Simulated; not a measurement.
# Rh(111) / 1 layer Pt(111) / Rh(111): resistance against film thickness, part 2 of 2

Wanted: interface resistance and thickness dependence for Rh(111) / 1 layer Pt(111) / Rh(111).

unnamed code; plane-wave DFT, PBE, PAW files; ballistic transport by layer matching (Landauer), zero bias; PAW set soft_1.

So far. Step 2 (With 1 layer): The lead's potential steps by 9.2 meV from period to period, small in itself. The program estimates the junction's conductance to 2.3 % from the k-mesh, 0.2 % from the leads' distance from neutral and 2.7 % from their steps. Step 3 (With 3 layers, k-mesh 16×16×1, film layers 3): The conductance of the junction is 1.2e15 S/m², 26 % under the 1.7e15 S/m² of the last finished run.

## 4. With 5 layers, k-mesh 16×16×1, film layers 5

The stack now holds 5 film layers; the k-mesh follows the cell, and the energies span -0.27 to 0.27 eV.

System of this step: Rh(111) / 5 layers Pt(111) / Rh(111). The cell holds 15 atoms: 10 Rh and 5 Pt. Cell: a = 2.689 Å, b = 2.689 Å, c = 33.996 Å, α = 90.0°, β = 90.0°, γ = 120.0°. It derives from Rh and Pt. Regions: lead, 10 atoms (10 Rh); films, 5 atoms (5 Pt). The structure is stacked along c, and the current runs across the ab planes.

The input, input.yaml:

```yaml
crystal:
  lattice:
    - [2.6891977995, 0.0, 0.0]
    - [-1.3445988998, 2.3289136102, 0.0]
    - [0.0, 0.0, 33.9962025151]
  atoms:
    - { symbol: Rh, position: [0.0, 0.0, 0.0322936188] }
    - { symbol: Rh, position: [0.3333333333, 0.6666666667, 0.0968808564] }
    - { symbol: Rh, position: [0.6666666667, 0.3333333333, 0.161468094] }
    - { symbol: Rh, position: [0.0, 0.0, 0.2260553315] }
    - { symbol: Pt, position: [0.3333333333, 0.6666666667, 0.2937617127] }
    - { symbol: Pt, position: [0.6666666667, 0.3333333333, 0.3645872376] }
    - { symbol: Pt, position: [0.0, 0.0, 0.4354127624] }
    - { symbol: Pt, position: [0.3333333333, 0.6666666667, 0.5062382873] }
    - { symbol: Pt, position: [0.6666666667, 0.3333333333, 0.5770638121] }
    - { symbol: Rh, position: [0.0, 0.0, 0.6447701933] }
    - { symbol: Rh, position: [0.3333333333, 0.6666666667, 0.7093574309] }
    - { symbol: Rh, position: [0.6666666667, 0.3333333333, 0.7739446685] }
    - { symbol: Rh, position: [0.0, 0.0, 0.838531906] }
    - { symbol: Rh, position: [0.3333333333, 0.6666666667, 0.9031191436] }
    - { symbol: Rh, position: [0.6666666667, 0.3333333333, 0.9677063812] }
kpoints:
  mp_grid: { grid: [16, 16, 1] }
hamiltonian:
  xc: pbe
  pseudopotentials: { kind: paw, paw: { folder: soft_1 } }
scf:
  occupations: { method: fermi_dirac, width: 0.1 }
output:
  transmission:
    leads: [[0, 1]]
    kmesh: [32, 32]
    e_range: [-0.27, 0.27]
    de: 0.036
  write_potential: true
  write_density: true
  volumetric_format: npy
```

Command:

```bash
$ dft run input.yaml --threads 4 --pin off --max-ram 8192MiB --backend cpu --events-out ev --progress --plain --runs-dir out
```

Numbers of over 12 decimals in the logs are rounded to 6 here.

Output:

```text
[...]
Crystal: 15 atoms, lattice volume = 212.915 Å³
Basis set: ecut = 420 eV, 4211 PW (Γ)
Bands: 156, of which v1, the nominal top of the filled ones, is band 130 counted from 1 (129 counted from 0)
Symmetry: 12 space group operations
[...]
k-points: 30 of 256
[...]
--- Transmission ---
  basis      : 55 plane waves across, 60 finite elements along
  points     : 102, standing for a mesh of 32 x 32
[...]
filled         : 11.0 meV under the level at which it is neutral
    channels       : 1.792969e0 a spin
[...]
slowest decay  : 0.0645 /Å at (0.4062, 0.1875)
  junction   : crystal 0 to crystal 0, -1.50 to 30.30 Å
    transmission   : 8.983949e-1 a spin
[...]
resistance     : 4.3235e-4 Ω µm² beyond half of each lead's own
[key lines of the parts left out:]
SCF converged after 10 iterations
Free energy (F): -126652.958856 eV
Fermi energy:    22.766788 eV
```

Elapsed: 83 s, on 4 threads of Arm Neoverse V1, shared host; peak memory 1.3 GiB; 4.8 min of CPU time.

This step gave:

* free energy: -126652.9589 eV
* energy at zero smearing: -126652.6119 eV
* Fermi energy: 22.77 eV
* step of the lead's potential: 0.6 meV
* ballistic conductance of the lead: 2.22e15 S/m²
* lead conductance per cell: 1.798 G₀
* conductance of the junction: 1.13e15 S/m²
* junction conductance per cell: 0.9166 G₀
* estimated errors of the junction's conductance: 0, 0.4, 2.7, 0.3, 0.6 % (energy step, band edges, k-mesh, leads' steps, distance from neutral)
* area resistance that the stack adds (contact term taken off, spin by spin): 0.4324 fΩ m²

Per spin. Transmission, zone mean against energy, zero at the Fermi level:

```csv
energy (eV),"transmission, zone mean"
-0.270,1.07
-0.234,1.05
-0.198,1.03
-0.162,0.999
-0.126,0.965
-0.090,0.970
-0.054,0.942
-0.018,0.931
0.018,0.898
0.054,0.900
0.090,0.874
0.126,0.861
0.162,0.836
0.198,0.813
0.234,0.800
0.270,0.765
```

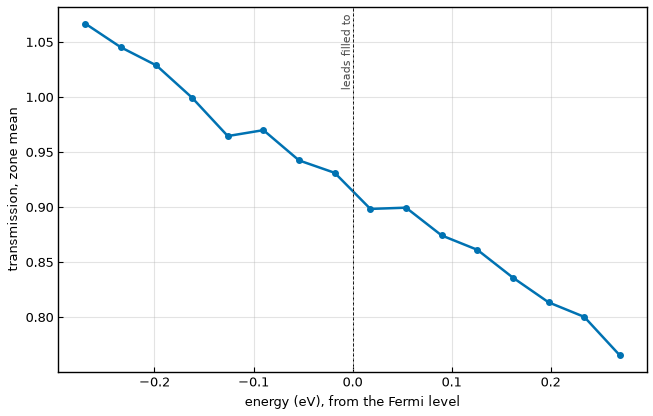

Transmission, zone mean, plotted against energy.

The conductance of the junction is 1.1e15 S/m², 7.7 % under the 1.2e15 S/m² of the last finished run.

## 5. With 7 layers, k-mesh 16×16×1, film layers 7

The stack now holds 7 film layers; the k-mesh follows the cell, and the energies span -0.27 to 0.27 eV.

System of this step: Rh(111) / 7 layers Pt(111) / Rh(111). The cell holds 15 atoms: 8 Rh and 7 Pt. Its edges and angles: a = 2.689 Å, b = 2.689 Å, c = 34.420 Å, α = 90.0°, β = 90.0°, γ = 120.0°. It derives from Rh and Pt. Regions: lead, 8 atoms (8 Rh); films, 7 atoms (7 Pt). The structure is stacked along c, and the current runs across the ab planes.

input.yaml, the sections that differ from step 4:

```yaml
crystal:
  lattice:
    - [2.6891977995, 0.0, 0.0]
    - [-1.3445988998, 2.3289136102, 0.0]
    - [0.0, 0.0, 34.4203586686]
  atoms:
    - { symbol: Rh, position: [0.0, 0.0, 0.0318956701] }
    - { symbol: Rh, position: [0.3333333333, 0.6666666667, 0.0956870103] }
    - { symbol: Rh, position: [0.6666666667, 0.3333333333, 0.1594783504] }
    - { symbol: Rh, position: [0.0, 0.0, 0.2232696906] }
    - { symbol: Pt, position: [0.3333333333, 0.6666666667, 0.2901417377] }
    - { symbol: Pt, position: [0.6666666667, 0.3333333333, 0.3600944918] }
    - { symbol: Pt, position: [0.0, 0.0, 0.4300472459] }
    - { symbol: Pt, position: [0.3333333333, 0.6666666667, 0.5] }
    - { symbol: Pt, position: [0.6666666667, 0.3333333333, 0.5699527541] }
    - { symbol: Pt, position: [0.0, 0.0, 0.6399055082] }
    - { symbol: Pt, position: [0.3333333333, 0.6666666667, 0.7098582623] }
    - { symbol: Rh, position: [0.6666666667, 0.3333333333, 0.7767303094] }
    - { symbol: Rh, position: [0.0, 0.0, 0.8405216496] }
    - { symbol: Rh, position: [0.3333333333, 0.6666666667, 0.9043129897] }
    - { symbol: Rh, position: [0.6666666667, 0.3333333333, 0.9681043299] }
# kpoints, hamiltonian, scf, output: as in step 4
```

Output:

```text
[...]
Crystal: 15 atoms, lattice volume = 215.572 Å³
Basis set: ecut = 420 eV, 4285 PW (Γ)
Bands: 158, of which v1, the nominal top of the filled ones, is band 131 counted from 1 (130 counted from 0)
Symmetry: 12 space group operations
[...]
k-points: 30 of 256
[...]
--- Transmission ---
  basis      : 55 plane waves across, 60 finite elements along
  points     : 102, standing for a mesh of 32 x 32
[...]
filled         : 13.4 meV under the level at which it is neutral
    channels       : 1.792969e0 a spin
[...]
slowest decay  : 0.0703 /Å at (0.4062, 0.1875)
  junction   : crystal 0 to crystal 0, 0.70 to 32.92 Å
    transmission   : 8.715253e-1 a spin
[...]
resistance     : 4.5460e-4 Ω µm² beyond half of each lead's own
[key lines of the parts left out:]
SCF converged after 11 iterations
Free energy (F): -138896.384551 eV
Fermi energy:    22.900583 eV
```

It took 89 s on 4 threads; peak memory 1.4 GiB.

Numbers from this step:

* free energy: -138896.3846 eV
* energy at zero smearing: -138896.0310 eV
* Fermi energy: 22.90 eV
* step of the lead's potential: 10.5 meV
* estimated errors of the lead's conductance: 0, 3, 0.3 % (band edges, k-mesh, distance from neutral)
* lead conductance per cell: 1.797 G₀
* conductance of the junction: 1.11e15 S/m²
* junction conductance per cell: 0.8938 G₀
* estimated errors of the junction's conductance: 0.4, 0.5, 2.5, 14.4, 1 % (energy step, band edges, k-mesh, leads' steps, distance from neutral)
* area resistance that the stack adds (contact term taken off, spin by spin): 0.4546 fΩ m²

Per spin. The transmission, zone mean by energy, zero at the Fermi level:

```csv
energy (eV),"transmission, zone mean"
-0.270,1.05
-0.234,1.01
-0.198,1.04
-0.162,1.02
-0.126,0.978
-0.090,0.962
-0.054,0.921
-0.018,0.908
0.018,0.872
0.054,0.850
0.090,0.861
0.126,0.839
0.162,0.829
0.198,0.774
0.234,0.729
0.270,0.746
```

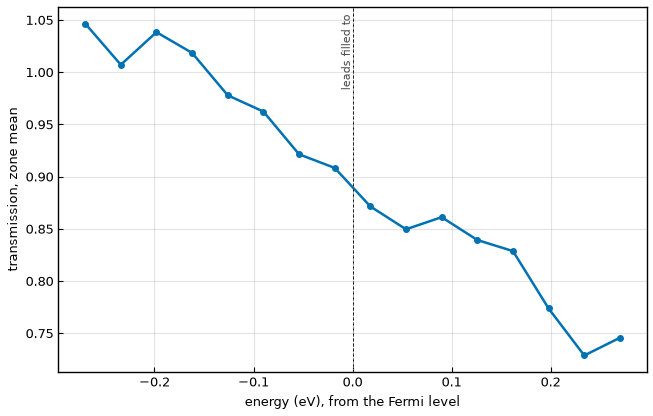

Transmission, zone mean, plotted against energy.

The conductance of the junction is 1.1e15 S/m², 2.5 % under the 1.1e15 S/m² of the last finished run, within the error estimates, leads' steps apart, of 2.7 and 2.5 %. The estimate from the leads' steps, 14 %, is larger still.

## 6. With 9 layers, k-mesh 16×16×1, film layers 9

The stack now holds 9 film layers; the k-mesh follows the cell, and the energies span -0.27 to 0.27 eV.

System of this step: Rh(111) / 9 layers Pt(111) / Rh(111). The cell holds 18 atoms: 9 Rh and 9 Pt. Cell: a = 2.689 Å, b = 2.689 Å, c = 41.432 Å, α = 90.0°, β = 90.0°, γ = 120.0°. It derives from Rh and Pt. Regions: lead, 9 atoms (9 Rh); films, 9 atoms (9 Pt). The structure is stacked along c, and the current runs across the ab planes.

input.yaml, the sections that differ from step 5:

```yaml
crystal:
  lattice:
    - [2.6891977995, 0.0, 0.0]
    - [-1.3445988998, 2.3289136102, 0.0]
    - [0.0, 0.0, 41.4316772484]
  atoms:
    - { symbol: Rh, position: [0.0, 0.0, 0.0264980922] }
    - { symbol: Rh, position: [0.3333333333, 0.6666666667, 0.0794942766] }
    - { symbol: Rh, position: [0.6666666667, 0.3333333333, 0.1324904611] }
    - { symbol: Rh, position: [0.0, 0.0, 0.1854866455] }
    - { symbol: Pt, position: [0.3333333333, 0.6666666667, 0.2410422011] }
    - { symbol: Pt, position: [0.6666666667, 0.3333333333, 0.2991571277] }
    - { symbol: Pt, position: [0.0, 0.0, 0.3572720544] }
    - { symbol: Pt, position: [0.3333333333, 0.6666666667, 0.4153869811] }
    - { symbol: Pt, position: [0.6666666667, 0.3333333333, 0.4735019078] }
    - { symbol: Pt, position: [0.0, 0.0, 0.5316168345] }
    - { symbol: Pt, position: [0.3333333333, 0.6666666667, 0.5897317611] }
    - { symbol: Pt, position: [0.6666666667, 0.3333333333, 0.6478466878] }
    - { symbol: Pt, position: [0.0, 0.0, 0.7059616145] }
    - { symbol: Rh, position: [0.3333333333, 0.6666666667, 0.7615171701] }
    - { symbol: Rh, position: [0.6666666667, 0.3333333333, 0.8145133545] }
    - { symbol: Rh, position: [0.0, 0.0, 0.8675095389] }
    - { symbol: Rh, position: [0.3333333333, 0.6666666667, 0.9205057234] }
    - { symbol: Rh, position: [0.6666666667, 0.3333333333, 0.9735019078] }
# kpoints, hamiltonian, scf, output: as in step 5
```

Output:

```text
[...]
Crystal: 18 atoms, lattice volume = 259.483 Å³
Basis set: ecut = 420 eV, 5149 PW (Γ)
Bands: 189, of which v1, the nominal top of the filled ones, is band 158 counted from 1 (157 counted from 0)
Symmetry: 12 space group operations
[...]
k-points: 30 of 256
[...]
--- Transmission ---
  basis      : 55 plane waves across, 72 finite elements along
  points     : 102, standing for a mesh of 32 x 32
[...]
filled         : 11.1 meV under the level at which it is neutral
    channels       : 1.792969e0 a spin
[...]
slowest decay  : 0.0648 /Å at (0.4062, 0.1875)
  junction   : crystal 0 to crystal 0, -0.70 to 38.54 Å
    transmission   : 8.860108e-1 a spin
[...]
resistance     : 4.5829e-4 Ω µm² beyond half of each lead's own
[key lines of the parts left out:]
SCF converged after 11 iterations
Free energy (F): -170348.665493 eV
Fermi energy:    22.930304 eV
```

Wall time 2 min (4 threads); peak memory 1.8 GiB.

Numbers from this step:

```
free energy                                                                : -170348.6655 eV
energy at zero smearing                                                    : -170348.2368 eV
Fermi energy                                                               : 22.93 eV
step of the lead's potential                                               : 3.4 meV
estimated errors of the lead's conductance                                 : 0, 3, 0.2 % (band edges, k-mesh, distance from neutral)
lead conductance per cell                                                  : 1.798 G₀
conductance of the junction                                                : 1.10e15 S/m²
junction conductance per cell                                              : 0.8904 G₀
estimated errors of the junction's conductance                             : 0.4, 0.8, 2.7, 2, 0.8 % (energy step, band edges, k-mesh, leads' steps, distance from neutral)
area resistance that the stack adds (contact term taken off, spin by spin) : 0.4583 fΩ m²
```

Per spin. The transmission, zone mean by energy, zero at the Fermi level:

```csv
energy (eV),"transmission, zone mean"
-0.270,1.08
-0.234,1.00
-0.198,0.991
-0.162,1.00
-0.126,0.981
-0.090,0.978
-0.054,0.914
-0.018,0.905
0.018,0.886
0.054,0.844
0.090,0.857
0.126,0.863
0.162,0.822
0.198,0.780
0.234,0.724
0.270,0.705
```

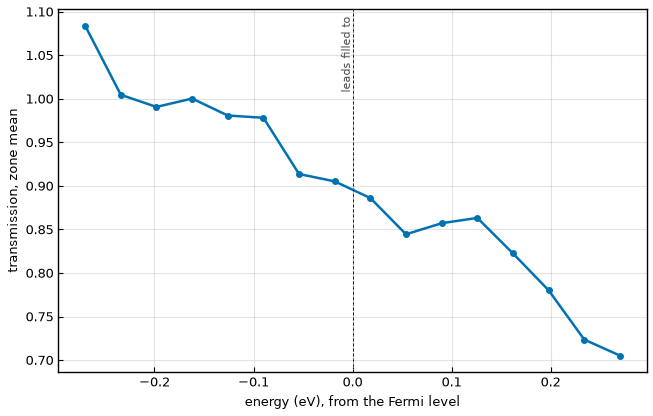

Transmission, zone mean against energy.

The conductance of the junction is 1.1e15 S/m², 0.38 % under the 1.1e15 S/m² of the last finished run, within the error estimates, leads' steps apart, of 2.5 and 2.7 %.

## 7. All levels side by side

Times are for 4 threads of Arm Neoverse V1, shared host. Results by setting:

```csv
no.,film layers,"area resistance that the stack adds (contact term taken off, spin by spin) (fΩ m²)",conductance of the junction (S/m²),time,memory (GiB)
1,1,0.1496,1.67e15,1.7 min,0.82
2,3,0.3645,1.23e15,64 s,0.92
3,5,0.4324,1.13e15,83 s,1.3
4,7,0.4546,1.11e15,89 s,1.4
5,9,0.4583,1.10e15,2 min,1.8
```

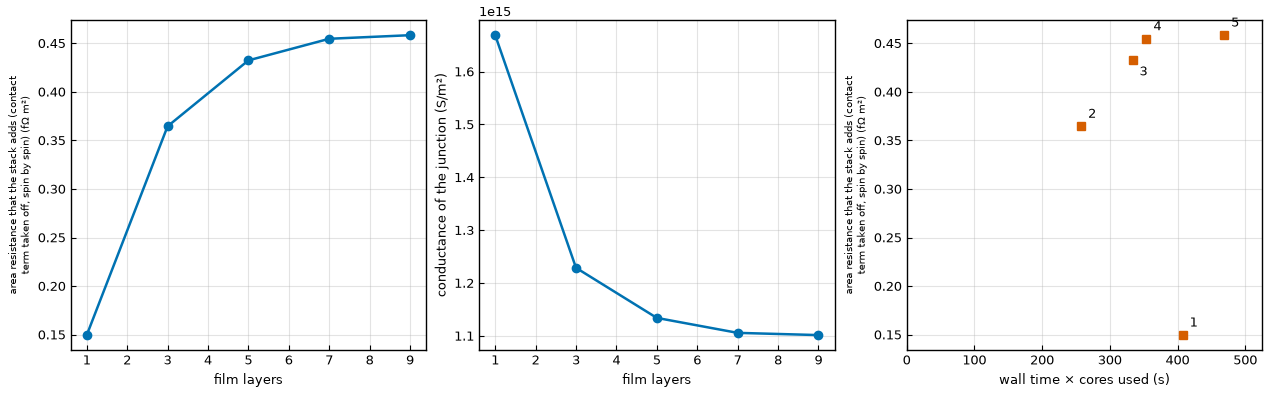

The series as plots; the last panel sets the first result against cost, with the runs numbered as in the table.

## 8. With 3 layers

This step: plane-wave DFT, PBE, PAW files; ballistic transport by layer matching (Landauer), zero bias; changed: output.transmission.e_range = [-80, 80], output.transmission.de = 5, scf.max_iter = 60.

System of this step: Rh(111) / 3 layers Pt(111) / Rh(111). The cell holds 12 atoms: 9 Rh and 3 Pt. Cell: a = 2.689 Å, b = 2.689 Å, c = 26.985 Å, α = 90.0°, β = 90.0°, γ = 120.0°. It derives from Rh and Pt. Regions: lead, 9 atoms (9 Rh); films, 3 atoms (3 Pt). The structure is stacked along c, and the current runs across the ab planes.

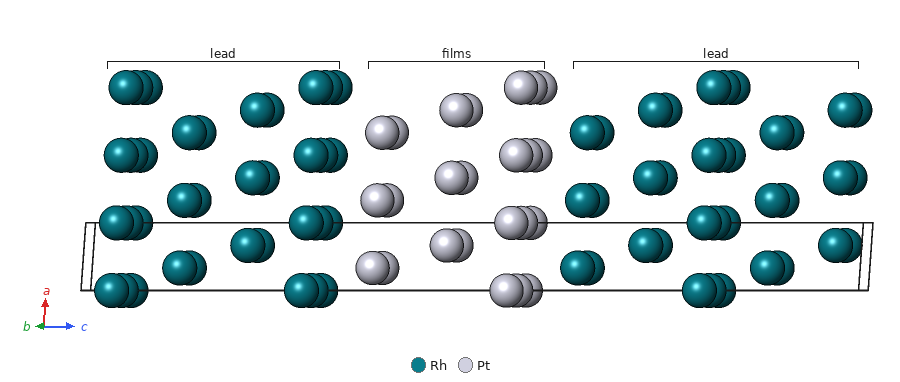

The cell of this step (rhodium blue, platinum light grey). 3×2×1 cells are drawn. Some periodic images of atoms are drawn too.

The input, input.yaml:

```yaml
crystal:
  lattice:
    - [2.6891977995, 0.0, 0.0]
    - [-1.3445988998, 2.3289136102, 0.0]
    - [0.0, 0.0, 26.9848839353]
  atoms:
    - { symbol: Rh, position: [0.0, 0.0, 0.0406842737] }
    - { symbol: Rh, position: [0.3333333333, 0.6666666667, 0.1220528212] }
    - { symbol: Rh, position: [0.6666666667, 0.3333333333, 0.2034213686] }
    - { symbol: Rh, position: [0.0, 0.0, 0.2847899161] }
    - { symbol: Pt, position: [0.3333333333, 0.6666666667, 0.3700880353] }
    - { symbol: Pt, position: [0.6666666667, 0.3333333333, 0.4593157263] }
    - { symbol: Pt, position: [0.0, 0.0, 0.5485434173] }
    - { symbol: Rh, position: [0.3333333333, 0.6666666667, 0.6338415365] }
    - { symbol: Rh, position: [0.6666666667, 0.3333333333, 0.7152100839] }
    - { symbol: Rh, position: [0.0, 0.0, 0.7965786314] }
    - { symbol: Rh, position: [0.3333333333, 0.6666666667, 0.8779471788] }
    - { symbol: Rh, position: [0.6666666667, 0.3333333333, 0.9593157263] }
kpoints:
  mp_grid: { grid: [16, 16, 1] }
hamiltonian:
  xc: pbe
  pseudopotentials: { kind: paw, paw: { folder: soft_1 } }
scf:
  occupations: { method: fermi_dirac, width: 0.1 }
  max_iter: 60
output:
  transmission: { leads: [[0, 1]], kmesh: [32, 32], e_range: [-80, 80], de: 5 }
  write_potential: true
  write_density: true
  volumetric_format: npy
```

Output:

```text
Error: inconsistent input (output.transmission.e_range, basis.ecutwfc): energies over 52 eV from the Fermi level are not served at this cutoff: ask for nearer ones, or raise it
```

Run time: 0.05 s. Hardware: 4 threads; peak memory 0.064 GiB.

The input was rejected at the start.

The program's message: “Error: inconsistent input (output.transmission.e_range, basis.ecutwfc): energies over 52 eV from the Fermi level are not served at this cutoff: ask for nearer ones, or raise it”

The change that led to it: output.transmission.e_range = [-80, 80] and output.transmission.de = 5.

## 9. Results

| Quantity | Value |
| --- | --- |
| area resistance, 1 layer | 0.150 fΩ m² |
| area resistance, 3 layers | 0.365 fΩ m² |
| area resistance, 5 layers | 0.432 fΩ m² |
| area resistance, 7 layers | 0.455 fΩ m² |
| area resistance, 9 layers | 0.458 fΩ m² |

What this shows: The stack adds 0.15 fΩ m² with 1 layer and 0.46 fΩ m² with 9. From 3 to 9 layers it grows by 26 %; nothing scatters inside a perfect film, so this is no ohmic growth, and the error estimates, with the leads' steps, cover part of it. Atoms sit on ideal sites and aren't relaxed. Spin-orbit coupling is left out, which matters for Pt. Pt(111) is compressed by 3.0 % in plane to fit Rh(111).

[Logs are printed without paths, hosts, clocks, repeated set-up lines and the standing remarks that a program may print on its own settings, such as how far it seeks lower states.]

[Hosts, paths, dates, database ids (printed as entryN), source tags and the programs' standing remarks are cut or masked in the printed files.]
